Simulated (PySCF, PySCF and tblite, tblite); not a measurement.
# C₆H₁₂NSi₂−: a path driven as pyramidal inversion, and NMR exchange, part 2 of 2

PySCF and tblite. Atoms count from 0. The steps go on from the part before.

### Step 6. Shieldings, start: PBE0/pcSseg-1 in water

The job: settings as JSON, then the geometry in Å.

```
{"job": {"kind": "nmr", "xc": "PBE0", "basis": "pcSseg-1", "solvent": "water", "pop": false}, "charge": -1, "multiplicity": 1}
C      1.352590     2.975966     0.610318
C      1.471410     1.789675     0.803738
Si     1.300061    -0.018649     1.337677
Si     2.990630    -1.006199     0.231949
N     -0.197735    -0.441813     0.455607
C     -0.319478    -0.278618    -0.961280
C     -1.776211    -0.672644    -1.273561
C     -2.515594    -0.398120     0.047381
C     -1.401562     0.105123     0.984518
H      1.304195     4.014037     0.407899
H      3.584559    -1.083048    -1.141112
H      4.194904    -0.579244     0.998099
H      2.961367    -2.467177     0.529308
H      0.409810    -0.902854    -1.484359
H     -0.157606     0.774217    -1.273155
H     -1.833429    -1.730999    -1.534294
H     -2.183833    -0.094051    -2.105058
H     -2.957110    -1.315154     0.441281
H     -3.310710     0.340821    -0.068974
H     -1.535339    -0.210035     2.021844
H     -1.389839     1.215708     0.971704
```

Standard output:

```text
coarse grid: 18272 points
cycle   1  E = -868.8423764420  dE =  8.602e-01  |g| = 5.298e-01  |ddm| = 4.264e+00
cycle   2  E = -868.8144180728  dE =  2.796e-02  |g| = 6.560e-01  |ddm| = 1.605e+00
cycle   3  E = -868.9226348120  dE = -1.082e-01  |g| = 1.349e-01  |ddm| = 8.871e-01
cycle   4  E = -868.9263189811  dE = -3.684e-03  |g| = 4.769e-02  |ddm| = 1.423e-01
cycle   5  E = -868.9268137947  dE = -4.948e-04  |g| = 1.896e-02  |ddm| = 5.874e-02
cycle   6  E = -868.9268994774  dE = -8.568e-05  |g| = 6.067e-03  |ddm| = 2.320e-02
cycle   7  E = -868.9269083345  dE = -8.857e-06  |g| = 1.328e-03  |ddm| = 8.332e-03
final grid: 166560 points
cycle   8  E = -868.9807474566  dE = -4.366e-05  |g| = 8.401e-03  |ddm| = 3.879e-02
cycle   9  E = -868.9807377292  dE =  9.727e-06  |g| = 1.053e-02  |ddm| = 1.905e-02
cycle  10  E = -868.9807658996  dE = -2.817e-05  |g| = 1.066e-03  |ddm| = 1.042e-02
cycle  11  E = -868.9807661000  dE = -2.005e-07  |g| = 4.845e-04  |ddm| = 1.252e-03
cycle  12  E = -868.9807661529  dE = -5.284e-08  |g| = 1.160e-04  |ddm| = 4.991e-04
cycle  13  E = -868.9807661557  dE = -2.844e-09  |g| = 5.648e-05  |ddm| = 1.662e-04
cycle  14  E = -868.9807661565  dE = -7.406e-10  |g| = 9.992e-06  |ddm| = 6.308e-05
converged SCF energy = -868.9807661565

GIAO shielding tensors (ppm)
atom      isotropic    diamagn.    paramagn.     s11        s22        s33       span
  0 C       78.036     261.778    -183.742      7.595     17.615    208.898    201.303
  1 C       84.808     266.039    -181.232    -29.599     -7.453    291.474    321.073
  2 Si     405.570     880.278    -474.708    290.826    394.554    531.330    240.504
  3 Si     482.429     879.836    -397.408    441.183    474.328    531.776     90.593
  4 N      228.322     327.364     -99.042    186.609    243.390    254.967     68.358
  5 C      125.446     246.886    -121.439     85.492    123.448    167.398     81.906
  6 C      157.423     249.832     -92.410    125.716    168.557    177.994     52.278
  7 C      157.664     249.913     -92.249    126.272    168.850    177.871     51.599
  8 C      130.732     245.285    -114.553     95.796    126.689    169.710     73.914
  9 H       28.510      33.814      -5.304     24.061     24.307     37.162     13.101
 10 H       27.904      29.389      -1.485     24.395     25.066     34.251      9.857
 11 H       28.743      29.058      -0.314     25.622     26.619     33.989      8.368
 12 H       28.529      29.834      -1.305     25.466     26.520     33.600      8.134
 13 H       28.765      32.520      -3.756     23.179     29.086     34.029     10.849
 14 H       28.948      32.977      -4.029     23.229     30.467     33.148      9.919
 15 H       29.852      30.479      -0.626     24.624     27.783     37.151     12.528
 16 H       29.987      30.359      -0.373     25.214     27.422     37.324     12.110
 17 H       29.812      29.621       0.191     24.606     27.489     37.341     12.735
 18 H       29.995      29.627       0.367     25.313     27.299     37.372     12.059
 19 H       28.665      30.136      -1.471     23.838     27.282     34.876     11.038
 20 H       29.170      31.569      -2.399     22.876     30.366     34.267     11.391
```

Wall time 38 s (1 thread of Arm Neoverse V2, shared host); peak memory 1.2 GiB.

In short: HOMO -4.64 eV, LUMO 0.45 eV.

### Step 7. Shieldings, saddle of leg 1: PBE0/pcSseg-1 in water

The job: settings as JSON, then the geometry in Å.

```
{"job": {"kind": "nmr", "xc": "PBE0", "basis": "pcSseg-1", "solvent": "water", "pop": false}, "charge": -1, "multiplicity": 1}
C      1.615624     3.364495     0.691747
C      1.588839     2.152715     0.587075
Si     1.500172     0.347674     0.417967
Si     3.014397    -1.225886     0.684340
N     -0.094081    -0.237904    -0.044118
C     -0.631810     0.078670    -1.330181
C     -1.995929    -0.633921    -1.367830
C     -2.379617    -0.760190     0.117225
C     -1.198475    -0.102411     0.853218
H      1.649260     4.413218     0.785424
H      3.402318    -2.100482    -0.470196
H      4.269495    -0.550175     1.065780
H      2.828204    -2.279153     1.735210
H      0.049018    -0.255754    -2.115593
H     -0.786415     1.168565    -1.455665
H     -1.895965    -1.619763    -1.824960
H     -2.733899    -0.066817    -1.938449
H     -2.467163    -1.809393     0.404221
H     -3.325666    -0.264619     0.343534
H     -0.968518    -0.579202     1.808198
H     -1.439788     0.960333     1.053052
```

Standard output:

```text
coarse grid: 18272 points
cycle   1  E = -868.8159343924  dE =  9.538e-01  |g| = 5.212e-01  |ddm| = 4.388e+00
cycle   2  E = -868.7935910773  dE =  2.234e-02  |g| = 6.239e-01  |ddm| = 1.525e+00
cycle   3  E = -868.8957136513  dE = -1.021e-01  |g| = 1.069e-01  |ddm| = 8.356e-01
cycle   4  E = -868.8978229710  dE = -2.109e-03  |g| = 4.734e-02  |ddm| = 1.250e-01
cycle   5  E = -868.8983115508  dE = -4.886e-04  |g| = 1.730e-02  |ddm| = 5.810e-02
cycle   6  E = -868.8983895101  dE = -7.796e-05  |g| = 5.527e-03  |ddm| = 1.961e-02
cycle   7  E = -868.8983962762  dE = -6.766e-06  |g| = 1.488e-03  |ddm| = 6.281e-03
final grid: 166560 points
cycle   8  E = -868.9511463024  dE = -3.731e-05  |g| = 8.508e-03  |ddm| = 3.684e-02
cycle   9  E = -868.9511348392  dE =  1.146e-05  |g| = 1.088e-02  |ddm| = 1.961e-02
cycle  10  E = -868.9511654378  dE = -3.060e-05  |g| = 1.179e-03  |ddm| = 1.084e-02
cycle  11  E = -868.9511657061  dE = -2.683e-07  |g| = 4.782e-04  |ddm| = 1.216e-03
cycle  12  E = -868.9511657619  dE = -5.585e-08  |g| = 1.018e-04  |ddm| = 4.722e-04
cycle  13  E = -868.9511657641  dE = -2.188e-09  |g| = 4.648e-05  |ddm| = 1.637e-04
cycle  14  E = -868.9511657646  dE = -4.782e-10  |g| = 8.186e-06  |ddm| = 6.727e-05
converged SCF energy = -868.9511657646

GIAO shielding tensors (ppm)
atom      isotropic    diamagn.    paramagn.     s11        s22        s33       span
  0 C       36.299     262.412    -226.112     -0.381     14.104     95.175     95.556
  1 C       89.190     256.882    -167.692    -26.108     10.022    283.657    309.765
  2 Si     417.348     886.838    -469.490    136.700    368.223    747.120    610.419
  3 Si     479.762     879.095    -399.333    419.409    500.565    519.313     99.905
  4 N      221.742     326.370    -104.628    195.088    208.437    261.700     66.612
  5 C      123.085     245.478    -122.392     77.982    124.123    167.152     89.169
  6 C      157.695     250.253     -92.557    126.267    168.792    178.027     51.760
  7 C      157.646     250.217     -92.571    126.297    168.637    178.003     51.706
  8 C      123.007     245.502    -122.496     77.862    124.092    167.065     89.203
  9 H       24.489      34.059      -9.571     20.981     24.634     27.852      6.871
 10 H       26.546      28.374      -1.827     21.155     25.666     32.818     11.663
 11 H       27.431      28.186      -0.755     25.296     25.301     31.697      6.401
 12 H       26.545      28.370      -1.826     21.156     25.667     32.812     11.656
 13 H       28.491      31.378      -2.887     23.989     28.250     33.235      9.246
 14 H       28.869      31.554      -2.685     22.593     30.188     33.825     11.232
 15 H       29.823      30.305      -0.482     24.969     27.568     36.932     11.963
 16 H       30.049      29.640       0.409     25.342     27.366     37.439     12.098
 17 H       29.826      30.314      -0.488     24.972     27.574     36.931     11.959
 18 H       30.049      29.628       0.420     25.347     27.357     37.443     12.096
 19 H       28.494      31.385      -2.890     23.992     28.256     33.235      9.244
 20 H       28.869      31.552      -2.683     22.608     30.174     33.825     11.217
```

It took 37 s on 1 thread of Arm Neoverse V2, shared host; peak memory 1.1 GiB.

This run: HOMO -3.51 eV, LUMO 0.12 eV.

### Step 8. The path in numbers

The job: settings as JSON, then the geometry in Å.

```
{"job": {"smiles": "C#C[Si-]([SiH3])N1CCCC1", "charge": -1, "mult": 1, "motion": "inversion", "what": "anion", "atoms": [2], "drives": [{"terms": [["t", [4, 1, 3, 2], 0.3333333333333333], ["t", [1, 3, 4, 2], 0.3333333333333333], ["t", [3, 4, 1, 2], 0.3333333333333333]], "neg": true, "n": 8}], "study": "path", "level": {"kind": "nmr", "xc": "PBE0", "basis": "pcSseg-1", "solvent": "water"}, "fields": [90, 270, 700], "first": 1, "seed": 303, "kind": "path"}, "charge": -1, "multiplicity": 1}
C      1.352590     2.975966     0.610318
C      1.471410     1.789675     0.803738
Si     1.300061    -0.018649     1.337677
Si     2.990630    -1.006199     0.231949
N     -0.197735    -0.441813     0.455607
C     -0.319478    -0.278618    -0.961280
C     -1.776211    -0.672644    -1.273561
C     -2.515594    -0.398120     0.047381
C     -1.401562     0.105123     0.984518
H      1.304195     4.014037     0.407899
H      3.584559    -1.083048    -1.141112
H      4.194904    -0.579244     0.998099
H      2.961367    -2.467177     0.529308
H      0.409810    -0.902854    -1.484359
H     -0.157606     0.774217    -1.273155
H     -1.833429    -1.730999    -1.534294
H     -2.183833    -0.094051    -2.105058
H     -2.957110    -1.315154     0.441281
H     -3.310710     0.340821    -0.068974
H     -1.535339    -0.210035     2.021844
H     -1.389839     1.215708     0.971704
```

Standard output:

```text
stationary points (kcal/mol above the start)
  n  kind          group   xTB      DFT    lowest mode
  0  minimum      C1       0.00     0.00      36.1
  1  saddle       Cs      24.76    19.38    -408.3
  2  minimum      C1      -0.00     0.00      35.9

GFN2-xTB energies: T/K, barrier G, reaction G (kcal/mol), k forward, k back (1/s)
 150.00    24.14    -0.00   2.12e-23   2.12e-23
 200.00    24.13     0.00    1.8e-14    1.8e-14
 250.00    24.13     0.00   4.16e-09   4.17e-09
 298.15    24.15     0.00   1.22e-05   1.23e-05
 350.00    24.19     0.00    0.00571    0.00572
 400.00    24.24     0.00      0.474      0.475
 500.00    24.38     0.00        231        231

PBE0/pcSseg-1 + D3(BJ), IEF-PCM water energies: T/K, barrier G, reaction G (kcal/mol), k forward, k back (1/s)
 150.00    18.75     0.00   1.48e-15   1.49e-15
 200.00    18.74     0.00   1.38e-08   1.38e-08
 250.00    18.75     0.00   0.000212   0.000213
 298.15    18.77     0.00      0.108      0.109
 350.00    18.81     0.00       13.2       13.2
 400.00    18.86     0.00        415        416
 500.00    18.99     0.00   5.21e+04   5.22e+04
```

Barriers by level (kcal/mol; entropies in cal/(mol K)). Zero-point and thermal terms come from xTB in every row. ΔG‡ leaves symmetry out; the rate counts one path; effective ΔG‡, where given, is the barrier that would give that rate by Eyring's equation alone:

```csv
level,ΔE‡,with zero-point,ΔH‡,ΔS‡,ΔG‡ (298 K),ΔE of reaction,k at 298 K (1/s),effective ΔG‡
GFN2-xTB,24.76,24.22,24.06,-0.3,24.15,0.00,1.2e-05,24.15
"PBE0/pcSseg-1 + D3(BJ), IEF-PCM water",19.38,18.84,18.67,-0.3,18.77,0.00,0.11,18.77
```

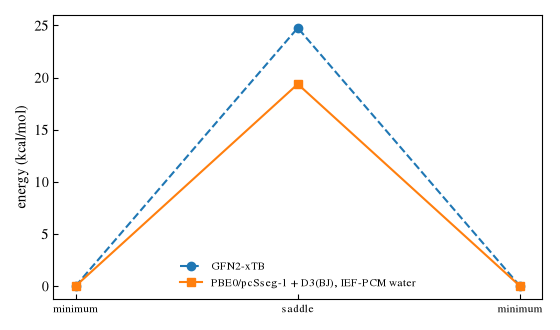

The xTB stationary points, at both levels.

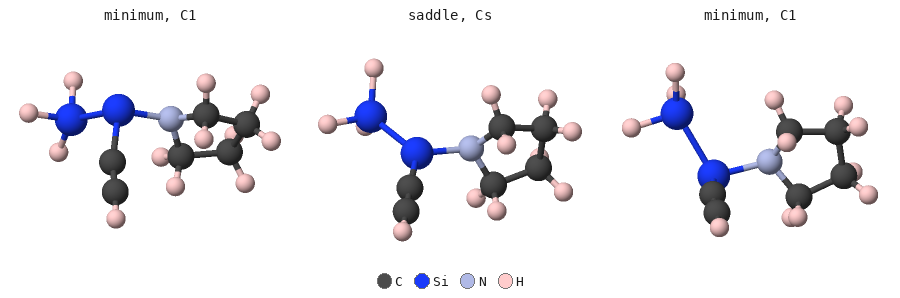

The stationary points in order.

Sites that the driver pairs across this motion, and where their lines would merge (no couplings; faster rotations or exchange between molecules can average them sooner):

```csv
nucleus,sites: shielding (ppm),proton frequency (MHz),spread (Hz),coalescence (K),lines at 298 K
$^{13}$C,C5: 125.4; C8: 130.7,90,120,393,2
$^{13}$C,C5: 125.4; C8: 130.7,270,359,411,2
$^{13}$C,C5: 125.4; C8: 130.7,700,930,428,2
$^{1}$H,H14: 28.95; H20: 29.17,90,20,366,2
$^{1}$H,H14: 28.95; H20: 29.17,270,60,382,2
$^{1}$H,H14: 28.95; H20: 29.17,700,155,397,2
$^{1}$H,H13: 28.77; H19: 28.66,90,9,355,2
$^{1}$H,H13: 28.77; H19: 28.66,270,27,370,2
$^{1}$H,H13: 28.77; H19: 28.66,700,70,384,2
$^{1}$H,H15: 29.85; H17: 29.81,90,4,342,2
$^{1}$H,H15: 29.85; H17: 29.81,270,11,357,2
$^{1}$H,H15: 29.85; H17: 29.81,700,28,371,2
```

### Step 9. Outcome

This closing draws on all 2 parts.

| quantity | value |
| --- | --- |
| barrier (PBE0/pcSseg-1 + D3(BJ), IEF-PCM water) | ΔE‡ 19.4, ΔG‡(298 K) 18.8 kcal/mol |
| barrier (GFN2-xTB) | ΔE‡ 24.8 kcal/mol |
| rate at 298 K | 0.11 s⁻¹ |
| end of the path | the start, renumbered or mirrored |
| coalescence of $^{13}$C C5 | 428 K at 700 MHz |
| stages that failed or stayed incomplete | 1 |

**Reading.** The barrier is 19.4 kcal/mol at the DFT level (xTB: 24.8); with thermal terms and the count of paths the DFT value gives a rate of 0.11 s⁻¹ at 298 K. An error of 1.4 kcal/mol changes that rate tenfold. The $^{13}$C lines of C5 and its partners, 930 Hz apart at 700 MHz, merge at 428 K, so by this path alone the exchange at 298 K is slow for them; other paths were not followed.
